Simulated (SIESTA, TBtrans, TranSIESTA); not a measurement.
# Transport through 3 layers of Ca in Pb(111), on the host's in-plane sites (relaxed at zero bias, lead layers held), part 2 of 6

How does 3 layers of Ca in Pb(111), on the host's in-plane sites (relaxed at zero bias, lead layers held) carry current as the voltage rises? The current runs along the third cell vector; the first and last atoms are layers of the leads.

SIESTA 5.4.2, TranSIESTA 5.4.2 and TBtrans 5.4.2; LDA, numerical atomic orbitals (DZP), PseudoDojo norm-conserving files converted to PSML; Green functions with half-infinite leads (the session's first sound run).

So far. Step 2 (Relaxation with the leads held): The path lists 20 of the run's 21 geometries; the energy of the last one is missing from the table. From the first geometry to the last the energy changes by -0.0556 eV. Step 3 (One principal layer of the lead): SIESTA lists orbital radii in bohr. The longest on the lead's atoms, 7.55 bohr, is 4.00 Å, so two such orbitals overlap up to 7.99 Å; the nearest atoms of layers two apart are 11.80 Å apart.

## Step 4: The junction at zero bias

This step: LDA, numerical atomic orbitals (DZP), PseudoDojo norm-conserving files converted to PSML; open system by non-equilibrium Green functions (TranSIESTA 5.4.2).

System of this step: 3 layers of Ca in Pb(111), on the host's in-plane sites as built, then relaxed. The cell holds 15 atoms: 12 Pb and 3 Ca. Cell: a = 3.557 Å, b = 3.557 Å, c = 46.363 Å, α = 90.0°, β = 90.0°, γ = 60.0°. Regions: left electrode layer, 3 atoms (3 Pb); scattering region, 9 atoms (6 Pb and 3 Ca); right electrode layer, 3 atoms (3 Pb). The structure's axis is c.

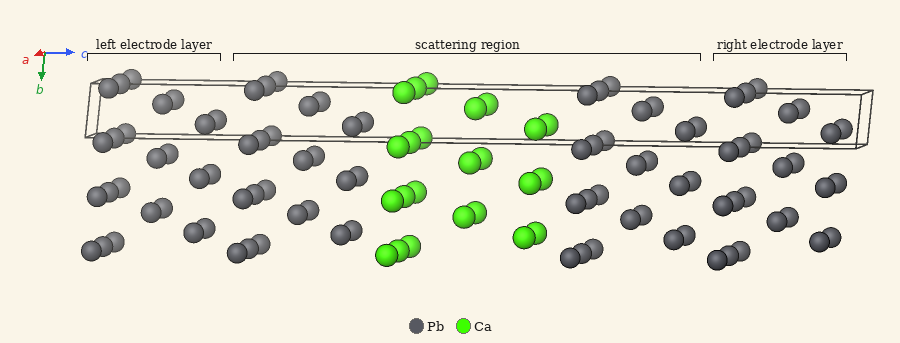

The cell of this step (lead dark grey, calcium green). 2×3×1 cells are drawn. Some periodic images of atoms are drawn too.

Now the junction itself. A periodic cycle gives a start, then the density is found from Green functions with open boundaries, summed on a complex contour that starts below the deepest valence shell.

The input, DEV.fdf:

```
SystemLabel DEV
NumberOfAtoms 15
NumberOfSpecies 2
%block ChemicalSpeciesLabel
  1 82 Pb
  2 20 Ca
%endblock ChemicalSpeciesLabel
LatticeConstant 1.0 Ang
%block LatticeVectors
  3.556747 0.000000 0.000000
  1.778374 3.080233 0.000000
  0.000000 0.000000 46.363278
%endblock LatticeVectors
AtomicCoordinatesFormat Ang
%block AtomicCoordinatesAndAtomicSpecies
  0.000000 0.000000 1.452036 1
  1.778374 1.026744 4.356108 1
  3.556747 2.053489 7.260180 1
  -0.000000 -0.000000 10.219769 1
  1.778376 1.026732 13.160661 1
  3.556748 2.053488 16.107849 1
  0.000000 0.000000 19.219150 2
  1.778374 1.026744 23.181627 2
  3.556747 2.053488 27.144003 2
  -0.000000 0.000000 30.255187 1
  1.778374 1.026745 33.201647 1
  3.556752 2.053488 36.143750 1
  0.000000 0.000000 39.103098 1
  1.778374 1.026744 42.007170 1
  3.556747 2.053489 44.911242 1
%endblock AtomicCoordinatesAndAtomicSpecies
XC.Functional LDA
XC.Authors PW92
PAO.BasisSize DZP
PAO.EnergyShift 0.01 Ry
PAO.SplitNorm 0.15
Mesh.Cutoff 300 Ry
ElectronicTemperature 300 K
Spin non-polarized
MaxSCFIterations 200
SCF.MustConverge true
SCF.DM.Tolerance 0.002
SCF.H.Tolerance 0.03 eV
TS.SCF.DM.Tolerance 0.0001
TS.SCF.H.Tolerance 2.205e-04 Ry
SCF.Mixer.Method Pulay
SCF.Mixer.Weight 0.05
SCF.Mixer.History 10
WriteMullikenPop 1
%block kgrid.MonkhorstPack
  8 0 0 0.0
  0 8 0 0.0
  0 0 2 0.0
%endblock kgrid.MonkhorstPack
%block TS.Elecs
  Left
  Right
%endblock TS.Elecs
%block TS.Elec.Left
  HS ELEC.TSHS
  DM-init bulk
  chemical-potential Left
  semi-inf-direction -A3
  electrode-position 1
  bulk true
  Eta 0.0001 eV
  Out-of-core true
  tbt.Out-of-core false
%endblock TS.Elec.Left
%block TS.Elec.Right
  HS ELEC.TSHS
  DM-init bulk
  chemical-potential Right
  semi-inf-direction +A3
  electrode-position end -1
  bulk true
  Eta 0.0001 eV
  Out-of-core true
  tbt.Out-of-core false
%endblock TS.Elec.Right
%block TS.ChemPots
  Left
  Right
%endblock TS.ChemPots
%block TS.ChemPot.Left
  mu V/2
  contour.eq
    begin
      C-Left
      T-Left
    end
%endblock TS.ChemPot.Left
%block TS.Contour.C-Left
  part circle
  from -70.0 eV + V/2 to -10 kT + V/2
  points 40
  method g-legendre
%endblock TS.Contour.C-Left
%block TS.Contour.T-Left
  part tail
  from prev to inf
  points 10
  method g-fermi
%endblock TS.Contour.T-Left
%block TS.ChemPot.Right
  mu -V/2
  contour.eq
    begin
      C-Right
      T-Right
    end
%endblock TS.ChemPot.Right
%block TS.Contour.C-Right
  part circle
  from -70.0 eV - V/2 to -10 kT - V/2
  points 40
  method g-legendre
%endblock TS.Contour.C-Right
%block TS.Contour.T-Right
  part tail
  from prev to inf
  points 10
  method g-fermi
%endblock TS.Contour.T-Right
TS.Elecs.Neglect.Principal true
TS.Contours.Eq.Pole 2.5 eV
%block TS.Contours.nEq
  neq
%endblock TS.Contours.nEq
%block TS.Contour.nEq.neq
  part line
  from -|V|/2 - 5 kT to |V|/2 + 5 kT
  delta 0.02 eV
  method mid-rule
%endblock TS.Contour.nEq.neq
Diag.ParallelOverK true
SaveElectrostaticPotential true
DM.UseSaveDM true
SolutionMethod transiesta
TS.Voltage 0 eV
TS.SCF.dQ.Converge false
TS.Contours.nEq.Eta 0.005 eV
```

Command:

```sh
$ OMP_NUM_THREADS=1 mpirun -n 4 siesta DEV.fdf > main.scf0.out
```

Output:

```text
[set-up: chosen lines alone; mixer, timer, moment and ruler lines and repeats of a warning are left out throughout]
                           *  WELCOME TO SIESTA  *
reinit: Reading from file DEV.fdf
reinit: System Label: DEV
Semicore shell(s) with 10 electrons included in the valence for Pb
Semicore shell(s) with  8 electrons included in the valence for Ca
# WARNING: This information might be incomplete!
siesta: System type = bulk
initatomlists: Number of atoms, orbitals, and projectors:     15   243   270
redata: Spin configuration                          = none
redata: Mesh Cutoff                                 =   300.0000 Ry
redata: Max. number of SCF Iter                     =      200
Total number of electrons:   198.000000
siesta: k-grid: Number of k-points = 77
Electrode: Left has very few k-points in the semi-infinite direction, at least 20 is recommended.
ts: Voltage                                         =    0.0000 Volts
ts: Electronic temperature                          =  300.000000 K
ts: Solution method                                 =    BTD
ts:           >> Electrodes <<
ts: >> Left
ts:   Semi-infinite direction for electrode         = negative wrt. E3
ts:   Chemical shift                                =    0.000000 eV
ts:   Electronic temperature                        =  300.000000 K
ts:   Bulk H, S in electrode region                 =    T
ts: >> Right
ts:   Semi-infinite direction for electrode         = positive wrt. E3
ts:   Chemical shift                                =    0.000000 eV
ts:   Electronic temperature                        =  300.000000 K
ts:   Bulk H, S in electrode region                 =    T
ts:            >> Residual contour <<
ts:    Number of poles                              =   16
ts:          >> Equilibrium contour <<
 Left principal cell is perfect!
 Right principal cell is perfect!
Attempting to read DM, EDM from TSDE file... Failed...
Attempting to read DM from file... Failed...
transiesta: Initialization run using siesta
InitMesh: MESH = 36 x 36 x 486 = 629856
InitMesh: Mesh cutoff (required, used) =   300.000   303.687 Ry
[...]
iscf     Eharris(eV)        E_KS(eV)     FreeEng(eV)     dDmax    Ef(eV) dHmax(eV)
   scf:    1   -26072.457801   -26077.754092   -26077.772450  1.140603 -3.190934 39.300408
   scf:    2   -25536.661919   -25916.471207   -25916.491308  0.649333 -3.951767225.753483
   scf:    3   -26102.619548   -26081.891808   -26081.905835  0.590868 -3.296961 12.674336
   scf:    4   -26079.880665   -26082.306826   -26082.322413  0.032535 -3.278160 17.799474
   scf:    5   -26083.579167   -26083.441732   -26083.457033  0.042324 -3.417777  2.678162
   scf:    6   -26083.552356   -26083.666261   -26083.681843  0.030319 -3.459602  9.295156
   scf:    7   -26083.477743   -26083.651863   -26083.667090  0.030083 -3.512136 14.042971
   scf:    8   -26079.212565   -26083.261556   -26083.273761  0.099599 -3.957386 20.949644
   scf:    9   -26085.076866   -26084.752620   -26084.767342  0.029447 -3.939351  3.080700
   scf:   10   -26084.357878   -26084.678917   -26084.694227  0.011059 -3.923248  6.082528
   scf:   11   -26084.502675   -26084.598997   -26084.614452  0.005469 -3.922761  8.077860
   scf:   12   -26084.649939   -26084.624935   -26084.640385  0.000502 -3.924103  7.530879
[... 114 further cycles ...]
ts-scf:  108   -29363.584075   -29363.592547   -29363.592547  0.001482 -3.949478  0.033652
ts-q:         D        E1        C1        E2        C2         dQ
ts-q:   113.448    41.451     0.548    41.451     0.548 -0.527E-02
ts-scf:  109   -29363.592495   -29363.592600   -29363.592600  0.000127 -3.949478  0.035171
ts-q:   113.448    41.451     0.548    41.451     0.548 -0.466E-02
ts-scf:  110   -29363.627193   -29363.609724   -29363.609724  0.000525 -3.949478  0.011665
ts-q:   113.448    41.451     0.548    41.451     0.548 -0.470E-02
ts-scf:  111   -29363.618312   -29363.614032   -29363.614032  0.000514 -3.949478  0.011068
ts-q:   113.448    41.451     0.548    41.451     0.549 -0.415E-02
ts-scf:  112   -29363.620997   -29363.617355   -29363.617355  0.000448 -3.949478  0.013687
ts-q:   113.448    41.451     0.548    41.451     0.549 -0.422E-02
ts-scf:  113   -29363.617094   -29363.617247   -29363.617247  0.000376 -3.949478  0.011948
ts-q:   113.448    41.451     0.548    41.451     0.549 -0.417E-02
ts-scf:  114   -29363.615779   -29363.616499   -29363.616499  0.000144 -3.949478  0.007682
ts-q:   113.448    41.451     0.548    41.451     0.549 -0.442E-02
ts-scf:  115   -29363.607241   -29363.611943   -29363.611943  0.000281 -3.949478  0.005810
ts-q:   113.448    41.451     0.548    41.451     0.549 -0.458E-02
ts-scf:  116   -29363.608347   -29363.610192   -29363.610192  0.000104 -3.949478  0.003544
ts-q:   113.448    41.451     0.548    41.451     0.549 -0.453E-02
ts-scf:  117   -29363.610191   -29363.610177   -29363.610177  0.000196 -3.949478  0.003125
ts-q:   113.448    41.451     0.548    41.451     0.549 -0.449E-02
ts-scf:  118   -29363.609045   -29363.609602   -29363.609602  0.000203 -3.949478  0.002081
ts-q:   113.448    41.451     0.548    41.451     0.549 -0.453E-02
ts-scf:  119   -29363.608585   -29363.609104   -29363.609104  0.000034 -3.949478  0.001129
SCF Convergence by DM+H criterion
max |DM_out - DM_in|         :     0.0000339221
max |H_out - H_in|      (eV) :     0.0011287726
     Q(TS) - Q(dev)          :    -0.0045294228
SCF cycle converged after 119 iterations
[...]
siesta: E_KS(eV) =           -26085.3687
[...]
Max    0.541934    constrained
[...]
Max    0.420302    constrained
[...]
transiesta: Charge distribution, target =    198.00000
Total charge                  [Q]  :    197.99547
Device                        [D]  :    113.44761
Left                          [E1] :    41.45081
Left                 / device [C1] :     0.54840
Right                         [E2] :    41.45081
Right                / device [C2] :     0.54865
Other                         [O]  :      0.54919
Excess charge                [dQ]  : -4.52942E-03
[...]
siesta: Final energy (eV):
siesta:  Band Struct. =   -3797.240721
siesta:       Kinetic =   12228.081374
siesta:       Hartree =   15881.015078
siesta:         Edftu =       0.000000
siesta:       Eso     =       0.000000
siesta:    Ext. field =       0.000000
siesta:         Exch. =   -6404.167456
siesta:         Corr. =    -614.308505
siesta:     Bulk bias =       0.000000
siesta:   Exch.-corr. =   -7018.475961
siesta:  Ion-electron =  -43537.732106
siesta:       Ion-ion =   -3638.257059
siesta:       Ekinion =       0.000000
siesta: D3 dispersion =       0.000000
siesta:         Total =  -26085.368675
ts:         E-dN  =       0.000000
ts:     Band Stru =   -2320.726032
ts:       Kinetic =    6646.963038
ts:      Ion-elec =  -41234.854199
ts:         Total =  -29363.609104
siesta:         Fermi =      -3.949478
siesta: Atomic forces (eV/Ang):
siesta:      1    0.000000    0.000000    0.001600
siesta:      2   -0.000000    0.000001    0.101508
siesta:      3    0.000000   -0.000001   -0.541934
siesta:      4    0.000001   -0.000003    0.420302
siesta:      5   -0.000002    0.000025    0.020034
siesta:      6   -0.000000   -0.000002   -0.010256
siesta:      7    0.000000   -0.000000    0.010491
siesta:      8   -0.000000   -0.000000   -0.000041
siesta:      9    0.000000    0.000000   -0.010718
siesta:     10    0.000000   -0.000000    0.010402
siesta:     11    0.000001   -0.000001   -0.017856
siesta:     12    0.000006   -0.000002   -0.419509
siesta:     13   -0.000007    0.000002    0.539381
siesta:     14    0.000000    0.000000   -0.101307
siesta:     15    0.000000   -0.000000   -0.001774
siesta: ----------------------------------------
siesta:    Tot   -0.000002    0.000019    0.000322
[...]
WARNING: BASIS_ENTHALPY and BASIS_HARRIS_ENTHALPY files are deprecated. They will be removed in future releases.
[...]
Mulliken Atomic Populations:
Atom #   charge [q] valence [e]  Species
     1     0.000000   14.000000  Pb
     2    -0.000865   14.000865  Pb
     3     0.001261   13.998739  Pb
     4    -0.004447   14.004447  Pb
     5    -0.024927   14.024927  Pb
     6    -0.038475   14.038475  Pb
     7     0.078045    9.921955  Ca
     8    -0.016676   10.016676  Ca
     9     0.078107    9.921893  Ca
    10    -0.038521   14.038521  Pb
    11    -0.024993   14.024993  Pb
    12    -0.004250   14.004250  Pb
    13     0.001134   13.998866  Pb
    14    -0.000863   14.000863  Pb
    15    -0.000000   14.000000  Pb
--------------------
 Total     0.004529
[...]
Job completed
Job completed
```

Wall time 5.3 min (4 MPI ranks of Arm Neoverse V1, shared host); peak memory 1.1 GiB.

Numbers from this step:

| Property | Result |
| --- | --- |
| orbitals | 243 |
| excess charge of the open region | -0.00453 e |

The open region is not held to a fixed charge; it ends 0.0045 electron under neutrality, which is small.

## Step 5: T(E) at 0 V

This step: LDA, numerical atomic orbitals (DZP), PseudoDojo norm-conserving files converted to PSML; open system by non-equilibrium Green functions (TBtrans 5.4.2).

With the Hamiltonian fixed, the transmission follows on an energy grid along the real axis; no further self-consistency is needed.

The input, TBT.fdf:

```
TS.Voltage 0 eV
%block TBT.k
  14 0 0 0.0
  0 14 0 0.0
  0 0 1 0.0
%endblock TBT.k
%block TBT.Contour.line
  from -1.02 eV to 1.02 eV
  delta 0.04 eV
  method mid-rule
%endblock TBT.Contour.line
TBT.T.Bulk true
TBT.DOS.Gf true
TBT.T.Eig 0
TBT.Elecs.Eta 0.0001 eV
%include DEV.fdf
```

Command:

```sh
$ OMP_NUM_THREADS=1 mpirun -n 4 tbtrans TBT.fdf > main.tbt0.out
```

Output:

```text
[set-up: chosen lines alone; mixer, timer, moment and ruler lines and repeats of a warning are left out throughout]
                           *  WELCOME TO TBtrans  *
reinit: Reading from file TBT.fdf
reinit: System Label: DEV
tbt: Number of transport k-points = 100
tbt: Electronic temperature (reference)             =  300.0000 K
tbt: No applied bias
tbt:           >> Electrodes <<
tbt: >> Left
tbt:   Chemical shift                               =    0.000000 eV
tbt:   Electronic temperature                       =  300.000000 K
tbt:   Electrode self-energy imaginary Eta          =  0.1000E-03 eV
tbt: >> Right
tbt:   Chemical shift                               =    0.000000 eV
tbt:   Electronic temperature                       =  300.000000 K
tbt:   Electrode self-energy imaginary Eta          =  0.1000E-03 eV
ts:              >> TBtrans contour <<
 Left principal cell is perfect!
 Right principal cell is perfect!
Region (9): [A]-device
  [ 4 -- 12 ]
  [ 1 -- 3 ]
  [ 4 -- 5 ]
  [ 13 -- 15 ]
  [ 11 -- 12 ]
Region (5): [TRI] device region
tbt: [memory] sum of electrode and sparse: 4.694 MB
tbt: Estimated file size of DEV.TBT.nc: 4.793 MB
[...]
Currents (ensure entire Fermi function window):
Left -> Right, V [V] / I [A]:  0.00000     V /  0.00000     A
Left -> Right, V [V] / P [W]:  0.00000     V /  0.00000     W
```

Elapsed: 27 s, on 4 MPI ranks; peak memory 0.17 GiB.

Numbers from this step:

```yaml
transmission_at_the_fermi_level: 0.7165
open_channels_of_the_lead: 1.229
conductance: 0.7051 G₀
conductance_per_area: 4.99e14 S/m²
```

One spin. Transmission against energy, zero at the Fermi level:

```
energy (eV)  transmission
     -1.000         0.584
     -0.840         0.585
     -0.680         0.587
     -0.520         0.648
     -0.440         0.679
     -0.400         0.655
     -0.240         0.665
     -0.080         0.689
      0.000         0.717
      0.080         0.685
      0.120         0.708
      0.240         0.687
      0.320         0.786
      0.400         0.794
      0.520         0.810
      0.560         0.865
      0.680         0.781
      0.840         0.815
      1.000         0.845
```

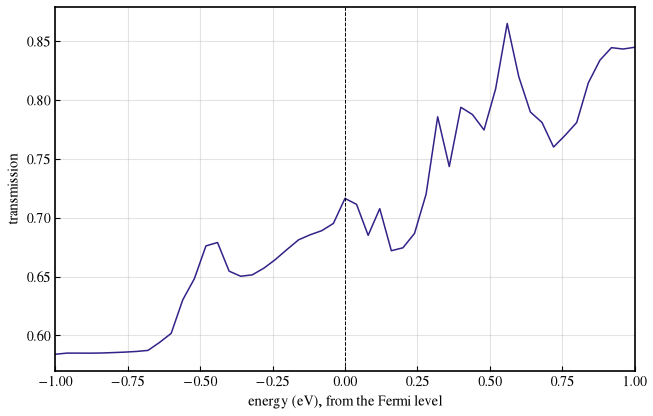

Transmission, plotted against energy.

At the mean Fermi level; k in fractions of b1, b2. Transmission by k, the first 40 of 100 rows:

```
      k1         k2    weight         t
 -0.4286   1.17e-17    0.0102    0.7632
 -0.3571   2.10e-17    0.0102    0.9718
 -0.2857   2.23e-17    0.0102    0.7579
 -0.2143   5.85e-18    0.0102    0.7996
 -0.1429   1.11e-17    0.0102     0.908
-0.07143   5.57e-18    0.0102    0.9637
       0          0  0.005102    0.9729
     0.5  -1.85e-17  0.005102  5.87e-10
 -0.4286    0.07143    0.0102    0.1386
 -0.3571    0.07143    0.0102    0.9742
 -0.2857    0.07143    0.0102    0.8734
 -0.2143    0.07143    0.0102    0.5534
 -0.1429    0.07143    0.0102    0.8426
-0.07143    0.07143    0.0102    0.9302
       0    0.07143    0.0102    0.9637
 0.07143    0.07143    0.0102    0.9637
  0.1429    0.07143    0.0102    0.9302
  0.2143    0.07143    0.0102    0.8426
  0.2857    0.07143    0.0102    0.5534
  0.3571    0.07143    0.0102    0.8734
  0.4286    0.07143    0.0102    0.9742
     0.5    0.07143    0.0102    0.1386
 -0.4286     0.1429    0.0102   2.63e-8
 -0.3571     0.1429    0.0102    0.6689
 -0.2857     0.1429    0.0102    0.9888
 -0.2143     0.1429    0.0102    0.7396
 -0.1429     0.1429    0.0102    0.7843
-0.07143     0.1429    0.0102    0.8426
       0     0.1429    0.0102     0.908
 0.07143     0.1429    0.0102    0.9302
  0.1429     0.1429    0.0102     0.908
  0.2143     0.1429    0.0102    0.8426
  0.2857     0.1429    0.0102    0.7843
  0.3571     0.1429    0.0102    0.7396
  0.4286     0.1429    0.0102    0.9888
     0.5     0.1429    0.0102    0.6689
 -0.4286     0.2143    0.0102    0.8303
 -0.3571     0.2143    0.0102    0.8303
 -0.2857     0.2143    0.0102    0.7141
 -0.2143     0.2143    0.0102    0.9021
```

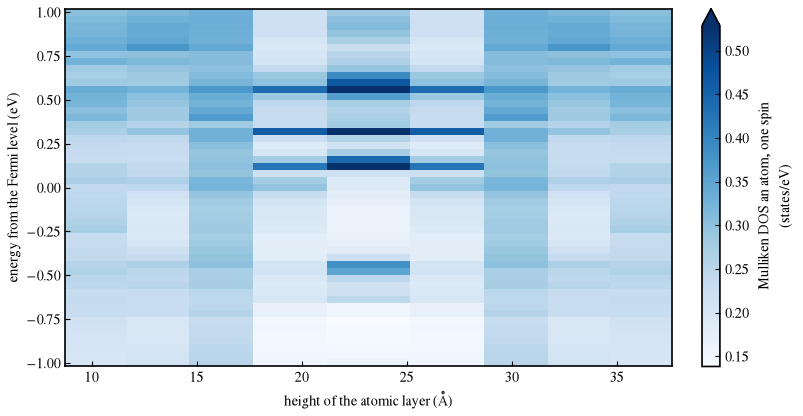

Mulliken DOS an atom, one spin over height of the atomic layer and energy from the Fermi level.

One spin. Table of open channels of the lead by energy, zero at the Fermi level:

```
energy (eV)  open channels of the lead
     -1.000                       1.05
     -0.920                       1.05
     -0.800                       1.05
     -0.720                       1.14
     -0.600                       1.17
     -0.520                       1.29
     -0.400                       1.26
     -0.320                       1.26
     -0.200                       1.17
     -0.120                       1.17
      0.000                       1.23
      0.120                       1.26
      0.200                       1.26
      0.320                       1.26
      0.400                       1.35
      0.480                       1.44
      0.600                       1.38
      0.720                       1.32
      0.800                       1.35
      0.880                       1.47
      1.000                       1.54
```

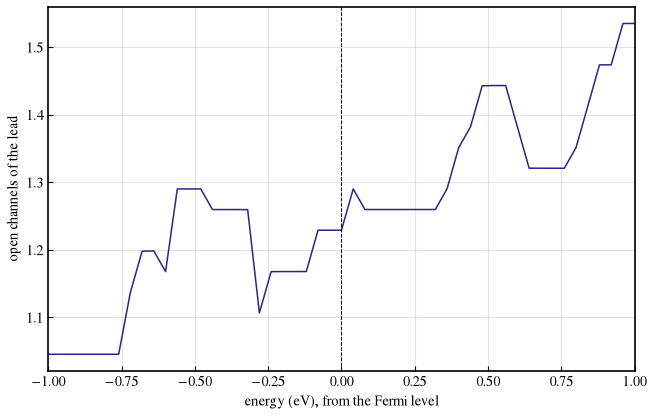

Open channels of the lead against energy.

The density of states, device has structure finer than the step of the table below, so its rows give means over 0.2 eV, whole bins alone (the curve runs from -1 to 1 eV). Peaks (eV: height): -0.44: 2.45, 0.12: 3.29, 0.32: 3.26, 0.56: 3.64, 0.92: 2.75.

One spin; device region. The density of states, device by energy, zero at the Fermi level; means over each step:

```
energy (eV)  density of states, device (states/eV)
       -0.8                                   1.78
       -0.6                                   2.08
       -0.4                                   2.18
       -0.2                                   2.01
        0.0                                   2.32
        0.2                                   2.49
        0.4                                   2.67
        0.6                                   2.91
        0.8                                   2.64
```

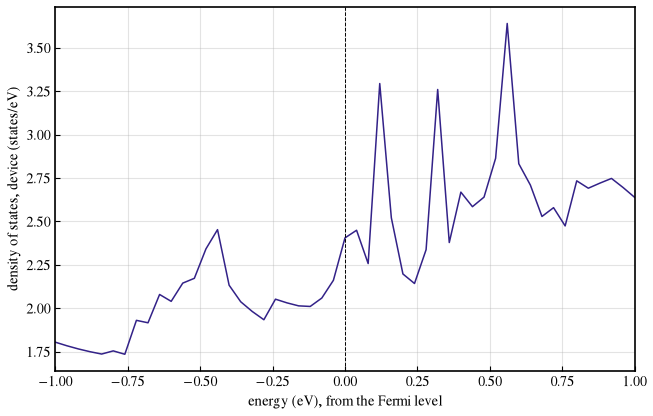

Density of states, device against energy.

The conductance is 0.705 G0. By hand: With G0 = 2e²/h = 77.48 µS, G = 0.705 × 77.48 µS = 54.6 µS, a resistance of 18.3 kΩ a cell. Per area that is a resistance of 0.00201 Ω µm², or 0.869 fΩ m² once the contact resistance of the lead's 1.245 channels (thermal mean) is taken off.

(Continued in part 3 of 6.)

[Logs are printed without paths, hosts, clocks, repeated set-up lines and the standing remarks that a program may print on its own settings, such as how far it seeks lower states.]

[Hosts, paths, dates, database ids (printed as entryN), source tags and the programs' standing remarks are cut or masked in the printed files.]

[The hand estimate by Mott's formula is printed only where it lies within 25 % of the full integral.]
